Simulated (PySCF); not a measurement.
# CH8B2OSi: NMR shifts at several levels of theory

Aim: compute the NMR shifts of CH8B2OSi (`BOBC[SiH3]`) at several levels, and see how far they spread and what each costs.

Programs: PySCF 2.14.0, with density-fitted response routines of our own. Each step states its level of theory. These are calculated values for one molecule in the gas phase, unless marked as measured. Atoms are numbered from 0 throughout.

## (1) Starting geometry

13 atoms, charge 0, multiplicity 1; geometry from: GFN2-xTB. The atoms were then displaced at random by about 0.01 Å, so the start is not that level's minimum.

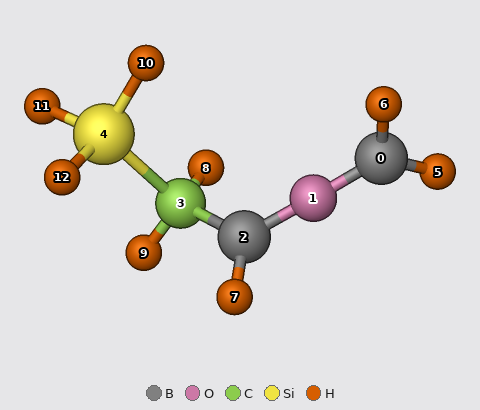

As it starts; boron grey, oxygen pink, carbon green, silicon yellow, hydrogen orange, atoms numbered.

## (2) Relaxing the molecule at PBE0-D3(BJ)/def2-SVP

The job: settings as JSON, then the geometry in Å.

```
{"job": {"xc": "PBE0", "basis": "def2-SVP", "d3": "d3bj", "grid": 1, "shake": 0.01, "kind": "geom"}, "charge": 0, "multiplicity": 1}
B      2.506450     0.798640     0.505590
O      1.513140    -0.042030     0.484940
B      0.502010    -0.878120     0.422340
C     -0.521350    -0.775960    -0.726970
Si    -2.002760     0.337160    -0.207240
H      3.504370     0.568980    -0.033140
H      2.348900     1.855930     1.054960
H      0.433900    -1.681980     1.280140
H     -0.128610    -0.353700    -1.615530
H     -0.963310    -1.758950    -0.966780
H     -1.535200     1.705860     0.059130
H     -2.983450     0.371610    -1.273850
H     -2.668270    -0.164310     1.006080
```

The run is started by

```sh
$ OMP_NUM_THREADS=1 python probes_run.py task.json out
```

This one command runs all jobs of the session in turn.

Standard output:

```text
step   0  E = -456.86004013  max force = 0.028142
step   1  E = -456.86685700  max force = 0.006153
step   2  E = -456.86700403  max force = 0.001645
step   3  E = -456.86697469  max force = 0.002259
step   4  E = -456.86703710  max force = 0.000429
step   5  E = -456.86704149  max force = 0.000211
optimisation converged
```

Run time: 38 s. Hardware: 1 thread of Arm Neoverse N1, shared host; peak memory 0.47 GiB.

The steps of the relaxation:

```tsv
step	energy from step 0 (eV)	largest force component (eV/Å)
0	0.0000	1.4471
1	-0.1855	0.3164
2	-0.1895	0.0846
3	-0.1887	0.1162
4	-0.1904	0.0221
5	-0.1905	0.0109
```

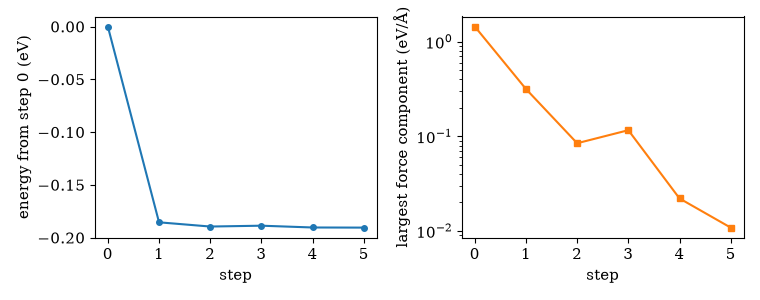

Energy and largest force along the relaxation.

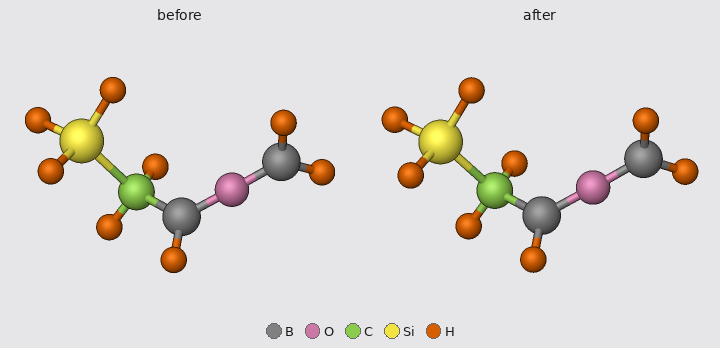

The geometry before (left) and after (right).

Close pairs (by a distance rule), those that changed most:

```tsv
bond	before (Å)	after (Å)	change (Å)
B0–H5	1.157	1.211	+0.054
Si4–H11	1.449	1.495	+0.046
C3–H8	1.059	1.103	+0.043
B2–H7	1.178	1.213	+0.035
C3–Si4	1.925	1.891	-0.033
B0–O1	1.301	1.332	+0.030
O1–B2	1.314	1.343	+0.030
Si4–H10	1.471	1.495	+0.024
```

The next job starts from the end point, and lists it.

```tsv
at the end point	value
point group (found at 0.08 Å tolerance)	C1
rotational constants (GHz, main isotopes)	9.399, 1.730, 1.592
dipole moment (D)	0.89
```

## (3) Nuclear shieldings: HF/pcSseg-2

The job: settings as JSON, then the geometry in Å.

```
{"job": {"kind": "nmr", "xc": "HF", "basis": "pcSseg-2", "pop": false}, "charge": 0, "multiplicity": 1}
B      2.474595     1.137933     0.647321
O      1.465434     0.269966     0.613450
B      0.434017    -0.589122     0.560309
C     -0.631521    -0.486410    -0.572721
Si    -2.092533     0.580608    -0.021772
H      3.508777     0.849385     0.087092
H      2.322332     2.185865     1.234707
H      0.355804    -1.407570     1.451720
H     -0.225328    -0.026644    -1.488928
H     -1.049296    -1.476848    -0.816303
H     -1.635933     1.972560     0.276420
H     -3.124901     0.638514    -1.101478
H     -2.724161     0.016134     1.209754
```

With the program's defaults for keys left out, this is: GIAO HF/pcSseg-2 NMR shielding, non-relativistic, gas phase.

Standard output:

```text
final grid: 99736 points
cycle   1  E = -455.7567303373  dE =  4.206e-01  |g| = 5.444e-01  |ddm| = 2.379e+00
cycle   2  E = -455.8275823033  dE = -7.085e-02  |g| = 2.950e-01  |ddm| = 4.738e-01
cycle   3  E = -455.8432479806  dE = -1.567e-02  |g| = 7.479e-02  |ddm| = 2.011e-01
cycle   4  E = -455.8450347437  dE = -1.787e-03  |g| = 8.979e-03  |ddm| = 1.407e-01
cycle   5  E = -455.8450762642  dE = -4.152e-05  |g| = 2.515e-03  |ddm| = 1.727e-02
cycle   6  E = -455.8450800431  dE = -3.779e-06  |g| = 7.518e-04  |ddm| = 5.284e-03
cycle   7  E = -455.8450804655  dE = -4.224e-07  |g| = 1.877e-04  |ddm| = 1.869e-03
cycle   8  E = -455.8450804887  dE = -2.327e-08  |g| = 6.451e-05  |ddm| = 3.487e-04
cycle   9  E = -455.8450804912  dE = -2.404e-09  |g| = 1.523e-05  |ddm| = 1.066e-04
cycle  10  E = -455.8450804914  dE = -2.033e-10  |g| = 5.030e-06  |ddm| = 3.397e-05
converged SCF energy = -455.8450804914

GIAO shielding tensors (ppm)
atom      isotropic    diamagn.    paramagn.     s11        s22        s33       span
  0 B       72.220     191.757    -119.538     31.793     71.546    113.320     81.527
  1 O       68.407     422.130    -353.723    -59.983    100.694    164.510    224.494
  2 B       68.346     193.366    -125.019     14.689     81.174    109.176     94.488
  3 C      184.989     246.667     -61.678    170.739    178.618    205.610     34.870
  4 Si     447.965     874.168    -426.203    424.149    436.834    482.914     58.765
  5 H       26.675      28.590      -1.916     25.597     26.392     28.035      2.437
  6 H       26.683      29.737      -3.054     25.507     26.537     28.004      2.497
  7 H       26.611      28.580      -1.969     24.819     25.341     29.674      4.855
  8 H       31.425      32.710      -1.284     27.961     29.016     37.299      9.338
  9 H       31.099      30.261       0.838     27.750     28.285     37.263      9.513
 10 H       27.999      29.951      -1.953     24.646     26.615     32.736      8.090
 11 H       27.881      28.287      -0.405     25.013     25.663     32.968      7.954
 12 H       27.846      28.679      -0.833     24.969     25.921     32.648      7.680
```

Wall time 33 s (1 thread of Arm Neoverse N1, shared host); peak memory 1.2 GiB.

Shifts follow as δ = σ(reference) − σ, with reference shieldings (ppm) from runs at the same level and on the same kind of geometry: 1H TMS 31.68, 13C TMS 191.5, 29Si TMS 383.0, 17O H2O 326.3, 11B BF3·OEt2 114.5. The references are single molecules in the gas phase, so shifts against H2O, NH3, PH3, H3PO4 or CFCl3 are not on the usual liquid scales and can be off by tens of ppm. Atoms listed in one row are averaged.

```tsv
atoms	environment	σ (ppm)	δ (ppm)
C3	sp3 CH2 bonded to B and Si	185.0	6.5
H7	hydrogen on a boron bonded to C, O	26.61	5.07
H5, H6	hydrogen on a boron bonded to O	26.68	5.00
H10, H11, H12	hydrogen on a silicon bonded to C	27.91	3.77
H8, H9	hydrogen on an sp3 CH2 bonded to B and Si	31.26	0.42
B2	boron bonded to C, O, H	68.3	46.2
B0	boron bonded to O, 2 H	72.2	42.3
O1	oxygen bonded to 2 B	68.4	257.9
Si4	silicon bonded to C, 3 H	448.0	-65.0
```

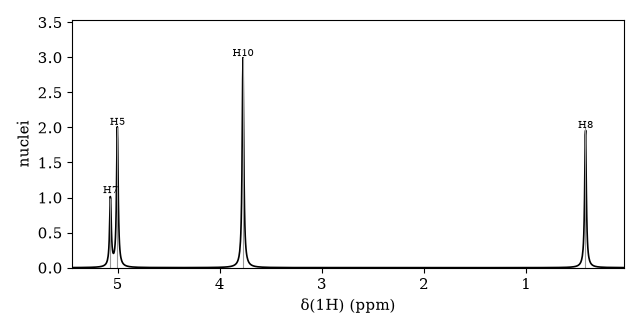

1H lines at the computed shifts, without couplings. Lines are broadened to a width of 0.02 ppm (Lorentzian).

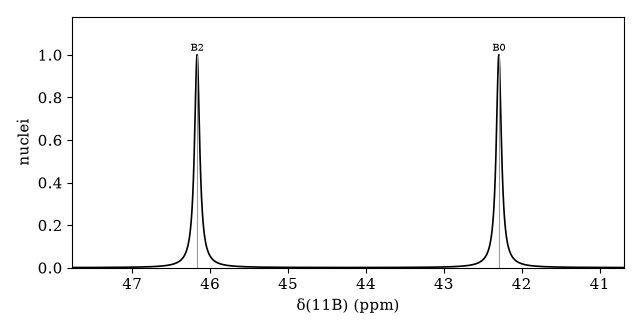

11B lines at the computed shifts, without couplings. Lines are broadened to a width of 0.08 ppm (Lorentzian).

## (4) Nuclear shieldings: LDA/pcSseg-2

The job, as its differences from that of step 3:

```diff
@@ -1,2 +1,2 @@
-{"job": {"kind": "nmr", "xc": "HF", "basis": "pcSseg-2", "pop": false}, "charge": 0, "multiplicity": 1}
+{"job": {"kind": "nmr", "xc": "LDA", "basis": "pcSseg-2", "pop": false}, "charge": 0, "multiplicity": 1}
 B      2.474595     1.137933     0.647321
```

Method: GIAO LDA/pcSseg-2 NMR shielding, non-relativistic, gas phase.

Standard output:

```text
coarse grid: 10928 points
cycle   1  E = -454.6624943541  dE =  1.562e-01  |g| = 8.301e-01  |ddm| = 3.000e+00
cycle   2  E = -453.9617196589  dE =  7.008e-01  |g| = 1.967e+00  |ddm| = 1.375e+00
cycle   3  E = -454.7793356190  dE = -8.176e-01  |g| = 3.213e-01  |ddm| = 1.071e+00
cycle   4  E = -454.7981502770  dE = -1.881e-02  |g| = 1.240e-01  |ddm| = 2.289e-01
cycle   5  E = -454.8017193814  dE = -3.569e-03  |g| = 3.373e-02  |ddm| = 1.044e-01
cycle   6  E = -454.8020311303  dE = -3.117e-04  |g| = 1.191e-02  |ddm| = 4.114e-02
cycle   7  E = -454.8020683855  dE = -3.726e-05  |g| = 2.633e-03  |ddm| = 1.251e-02
cycle   8  E = -454.8020702440  dE = -1.859e-06  |g| = 6.329e-04  |ddm| = 2.987e-03
final grid: 99736 points
cycle   9  E = -454.8021594316  dE = -1.063e-04  |g| = 4.983e-03  |ddm| = 5.949e-02
cycle  10  E = -454.8021449681  dE =  1.446e-05  |g| = 9.648e-03  |ddm| = 7.767e-03
cycle  11  E = -454.8021641210  dE = -1.915e-05  |g| = 1.537e-03  |ddm| = 5.162e-03
cycle  12  E = -454.8021644576  dE = -3.366e-07  |g| = 6.517e-04  |ddm| = 9.962e-04
cycle  13  E = -454.8021645562  dE = -9.862e-08  |g| = 1.103e-04  |ddm| = 4.261e-04
cycle  14  E = -454.8021645593  dE = -3.097e-09  |g| = 2.369e-05  |ddm| = 1.227e-04
cycle  15  E = -454.8021645595  dE = -1.480e-10  |g| = 6.632e-06  |ddm| = 2.640e-05
converged SCF energy = -454.8021645595

GIAO shielding tensors (ppm)
atom      isotropic    diamagn.    paramagn.     s11        s22        s33       span
  0 B       44.605     195.252    -150.646     -8.766     43.129     99.453    108.218
  1 O      -44.960     405.234    -450.194   -194.277    -14.572     73.969    268.246
  2 B       45.027     196.371    -151.344    -14.378     54.310     95.148    109.526
  3 C      170.078     249.451     -79.373    151.632    164.440    194.163     42.531
  4 Si     391.458     879.203    -487.745    359.994    380.254    434.124     74.130
  5 H       24.997      28.787      -3.790     24.413     24.944     25.633      1.220
  6 H       24.994      29.441      -4.446     24.208     24.683     26.093      1.885
  7 H       24.961      29.072      -4.110     22.923     23.902     28.059      5.135
  8 H       30.044      31.461      -1.417     26.634     27.936     35.560      8.926
  9 H       29.693      30.077      -0.384     26.243     27.407     35.429      9.186
 10 H       26.681      28.516      -1.834     23.376     25.280     31.389      8.013
 11 H       26.448      27.431      -0.983     23.675     24.306     31.362      7.687
 12 H       26.478      27.770      -1.292     23.701     24.630     31.104      7.403
```

Run time: 63 s. Hardware: 1 thread of Arm Neoverse N1, shared host; peak memory 1.1 GiB.

Key values: δ C3 10.2, B0 46.4, B2 45.9, O1 379.3, H7 5.81, H5 5.78 ppm (means over like atoms).

## (5) Shielding tensors: PBE/pcSseg-2

The job, as its differences from that of step 4:

```diff
@@ -1,2 +1,2 @@
-{"job": {"kind": "nmr", "xc": "LDA", "basis": "pcSseg-2", "pop": false}, "charge": 0, "multiplicity": 1}
+{"job": {"kind": "nmr", "xc": "PBE", "basis": "pcSseg-2", "pop": false}, "charge": 0, "multiplicity": 1}
 B      2.474595     1.137933     0.647321
```

With the program's defaults for keys left out, this is: GIAO PBE/pcSseg-2 NMR shielding, non-relativistic, gas phase.

Standard output:

```text
coarse grid: 10928 points
cycle   1  E = -456.9552945354  dE =  1.572e-01  |g| = 8.111e-01  |ddm| = 2.442e+00
cycle   2  E = -456.3158734937  dE =  6.394e-01  |g| = 1.889e+00  |ddm| = 1.341e+00
cycle   3  E = -457.0676634666  dE = -7.518e-01  |g| = 3.034e-01  |ddm| = 1.043e+00
cycle   4  E = -457.0846249127  dE = -1.696e-02  |g| = 1.162e-01  |ddm| = 2.118e-01
cycle   5  E = -457.0878301592  dE = -3.205e-03  |g| = 3.039e-02  |ddm| = 9.707e-02
cycle   6  E = -457.0880878000  dE = -2.576e-04  |g| = 1.030e-02  |ddm| = 3.571e-02
cycle   7  E = -457.0881158422  dE = -2.804e-05  |g| = 2.244e-03  |ddm| = 1.091e-02
cycle   8  E = -457.0881171680  dE = -1.326e-06  |g| = 5.416e-04  |ddm| = 2.409e-03
final grid: 99736 points
cycle   9  E = -457.0988104344  dE = -1.316e-04  |g| = 1.112e-02  |ddm| = 7.398e-02
cycle  10  E = -457.0987338432  dE =  7.659e-05  |g| = 2.216e-02  |ddm| = 1.925e-02
cycle  11  E = -457.0988360683  dE = -1.022e-04  |g| = 3.090e-03  |ddm| = 1.152e-02
cycle  12  E = -457.0988380224  dE = -1.954e-06  |g| = 8.338e-04  |ddm| = 2.494e-03
cycle  13  E = -457.0988381763  dE = -1.539e-07  |g| = 1.932e-04  |ddm| = 7.165e-04
cycle  14  E = -457.0988381872  dE = -1.092e-08  |g| = 4.055e-05  |ddm| = 2.490e-04
cycle  15  E = -457.0988381877  dE = -4.115e-10  |g| = 1.081e-05  |ddm| = 4.529e-05
converged SCF energy = -457.0988381877

GIAO shielding tensors (ppm)
atom      isotropic    diamagn.    paramagn.     s11        s22        s33       span
  0 B       50.795     195.020    -144.226      4.433     47.765    100.186     95.753
  1 O      -26.333     402.044    -428.377   -164.292      1.503     83.790    248.081
  2 B       49.428     196.541    -147.113     -6.342     58.737     95.889    102.231
  3 C      170.090     248.432     -78.342    153.541    164.180    192.549     39.009
  4 Si     404.309     878.477    -474.168    375.315    392.643    444.971     69.656
  5 H       25.586      28.895      -3.309     25.022     25.494     26.243      1.221
  6 H       25.587      29.708      -4.122     24.919     25.229     26.612      1.692
  7 H       25.516      29.248      -3.732     23.642     24.420     28.486      4.844
  8 H       30.528      31.870      -1.342     27.288     28.427     35.869      8.581
  9 H       30.181      30.183      -0.002     26.901     27.901     35.742      8.842
 10 H       27.234      29.323      -2.089     24.026     25.876     31.801      7.775
 11 H       27.013      27.941      -0.928     24.301     24.905     31.834      7.533
 12 H       27.042      28.414      -1.372     24.339     25.224     31.564      7.225
```

Run time: 74 s. Hardware: 1 thread of Arm Neoverse N1, shared host; peak memory 0.94 GiB.

This run: δ C3 9.3, B2 43.3, B0 41.9, O1 354.2, H7 5.66, H5 5.59 ppm (means over like atoms).

## (6) NMR shieldings: BLYP/pcSseg-2

The job, as its differences from that of step 5:

```diff
@@ -1,2 +1,2 @@
-{"job": {"kind": "nmr", "xc": "PBE", "basis": "pcSseg-2", "pop": false}, "charge": 0, "multiplicity": 1}
+{"job": {"kind": "nmr", "xc": "BLYP", "basis": "pcSseg-2", "pop": false}, "charge": 0, "multiplicity": 1}
 B      2.474595     1.137933     0.647321
```

With the program's defaults for keys left out, this is: GIAO BLYP/pcSseg-2 NMR shielding, non-relativistic, gas phase.

Standard output:

```text
coarse grid: 10928 points
cycle   1  E = -457.2471640860  dE =  1.628e-01  |g| = 8.949e-01  |ddm| = 2.407e+00
cycle   2  E = -456.4345018381  dE =  8.127e-01  |g| = 2.107e+00  |ddm| = 1.471e+00
cycle   3  E = -457.3778167527  dE = -9.433e-01  |g| = 3.432e-01  |ddm| = 1.169e+00
cycle   4  E = -457.3987646559  dE = -2.095e-02  |g| = 1.417e-01  |ddm| = 2.420e-01
cycle   5  E = -457.4035035906  dE = -4.739e-03  |g| = 3.560e-02  |ddm| = 1.156e-01
cycle   6  E = -457.4038554932  dE = -3.519e-04  |g| = 1.203e-02  |ddm| = 4.075e-02
cycle   7  E = -457.4038942415  dE = -3.875e-05  |g| = 2.478e-03  |ddm| = 1.318e-02
cycle   8  E = -457.4038958525  dE = -1.611e-06  |g| = 5.971e-04  |ddm| = 2.734e-03
final grid: 99736 points
cycle   9  E = -457.4170894410  dE = -1.209e-04  |g| = 6.512e-03  |ddm| = 6.498e-02
cycle  10  E = -457.4170695138  dE =  1.993e-05  |g| = 1.078e-02  |ddm| = 1.115e-02
cycle  11  E = -457.4170996697  dE = -3.016e-05  |g| = 1.001e-03  |ddm| = 7.320e-03
cycle  12  E = -457.4170998487  dE = -1.791e-07  |g| = 5.416e-04  |ddm| = 1.099e-03
cycle  13  E = -457.4170998960  dE = -4.728e-08  |g| = 2.395e-04  |ddm| = 3.382e-04
cycle  14  E = -457.4170999066  dE = -1.062e-08  |g| = 4.251e-05  |ddm| = 1.508e-04
cycle  15  E = -457.4170999071  dE = -4.487e-10  |g| = 1.240e-05  |ddm| = 4.525e-05
converged SCF energy = -457.4170999071

GIAO shielding tensors (ppm)
atom      isotropic    diamagn.    paramagn.     s11        s22        s33       span
  0 B       49.901     192.604    -142.703      4.773     46.786     98.143     93.370
  1 O      -25.100     400.126    -425.225   -161.904      1.623     84.982    246.886
  2 B       47.471     193.827    -146.356     -8.613     57.466     93.559    102.172
  3 C      165.067     246.588     -81.521    148.823    158.885    187.493     38.670
  4 Si     391.612     877.640    -486.028    362.368    379.246    433.222     70.854
  5 H       25.905      29.144      -3.239     25.306     25.772     26.637      1.331
  6 H       25.907      29.807      -3.899     25.231     25.523     26.968      1.737
  7 H       25.826      29.652      -3.826     24.040     24.743     28.694      4.654
  8 H       30.809      31.901      -1.092     27.813     28.818     35.794      7.981
  9 H       30.454      30.464      -0.009     27.431     28.292     35.641      8.210
 10 H       27.498      29.269      -1.772     24.377     26.180     31.936      7.559
 11 H       27.282      28.054      -0.772     24.627     25.217     32.002      7.375
 12 H       27.314      28.503      -1.188     24.675     25.539     31.729      7.055
```

Run time: 74 s. Hardware: 1 thread of Arm Neoverse N1, shared host; peak memory 0.96 GiB.

This run: δ C3 9.9, B2 43.7, B0 41.2, O1 350.3, H7 5.55, H5 5.47 ppm (means over like atoms).

## (7) Nuclear shieldings: BP86/pcSseg-2

The job, as its differences from that of step 6:

```diff
@@ -1,2 +1,2 @@
-{"job": {"kind": "nmr", "xc": "BLYP", "basis": "pcSseg-2", "pop": false}, "charge": 0, "multiplicity": 1}
+{"job": {"kind": "nmr", "xc": "BP86", "basis": "pcSseg-2", "pop": false}, "charge": 0, "multiplicity": 1}
 B      2.474595     1.137933     0.647321
```

Method: GIAO BP86/pcSseg-2 NMR shielding, non-relativistic, gas phase.

Standard output:

```text
coarse grid: 10928 points
cycle   1  E = -457.3596962467  dE =  1.592e-01  |g| = 8.235e-01  |ddm| = 2.406e+00
cycle   2  E = -456.7168454654  dE =  6.429e-01  |g| = 1.902e+00  |ddm| = 1.286e+00
cycle   3  E = -457.4741652095  dE = -7.573e-01  |g| = 3.018e-01  |ddm| = 1.002e+00
cycle   4  E = -457.4909036835  dE = -1.674e-02  |g| = 1.180e-01  |ddm| = 2.102e-01
cycle   5  E = -457.4942150560  dE = -3.311e-03  |g| = 2.939e-02  |ddm| = 9.723e-02
cycle   6  E = -457.4944549433  dE = -2.399e-04  |g| = 1.027e-02  |ddm| = 3.421e-02
cycle   7  E = -457.4944824798  dE = -2.754e-05  |g| = 2.274e-03  |ddm| = 1.078e-02
cycle   8  E = -457.4944838201  dE = -1.340e-06  |g| = 5.507e-04  |ddm| = 2.416e-03
final grid: 99736 points
cycle   9  E = -457.5060344454  dE = -1.267e-04  |g| = 6.050e-03  |ddm| = 6.616e-02
cycle  10  E = -457.5060172713  dE =  1.717e-05  |g| = 1.062e-02  |ddm| = 1.142e-02
cycle  11  E = -457.5060422622  dE = -2.499e-05  |g| = 1.860e-03  |ddm| = 6.383e-03
cycle  12  E = -457.5060428508  dE = -5.886e-07  |g| = 8.108e-04  |ddm| = 1.639e-03
cycle  13  E = -457.5060429845  dE = -1.338e-07  |g| = 1.767e-04  |ddm| = 5.172e-04
cycle  14  E = -457.5060429934  dE = -8.850e-09  |g| = 3.261e-05  |ddm| = 2.086e-04
cycle  15  E = -457.5060429936  dE = -2.580e-10  |g| = 6.860e-06  |ddm| = 3.483e-05
converged SCF energy = -457.5060429936

GIAO shielding tensors (ppm)
atom      isotropic    diamagn.    paramagn.     s11        s22        s33       span
  0 B       52.018     194.749    -142.730      6.610     49.023    100.423     93.813
  1 O      -21.841     401.941    -423.782   -157.463      5.527     86.411    243.874
  2 B       50.385     196.113    -145.728     -4.951     59.999     96.108    101.058
  3 C      170.032     248.712     -78.679    153.361    164.456    192.280     38.918
  4 Si     401.851     878.492    -476.642    373.076    390.438    442.037     68.961
  5 H       25.679      28.923      -3.244     25.106     25.580     26.351      1.244
  6 H       25.681      29.766      -4.085     25.018     25.325     26.701      1.683
  7 H       25.602      29.224      -3.622     23.759     24.489     28.560      4.801
  8 H       30.599      32.031      -1.433     27.386     28.518     35.892      8.506
  9 H       30.263      30.300      -0.037     27.024     27.989     35.777      8.753
 10 H       27.288      29.330      -2.042     24.091     25.934     31.839      7.748
 11 H       27.074      27.982      -0.908     24.366     24.964     31.890      7.524
 12 H       27.100      28.431      -1.331     24.399     25.284     31.616      7.217
```

It took 75 s on 1 thread of Arm Neoverse N1, shared host; peak memory 0.94 GiB.

In short: δ C3 9.1, B2 43.0, B0 41.3, O1 347.9, H7 5.63, H5 5.55 ppm (means over like atoms).

(Part 1 of 2 ends here.)
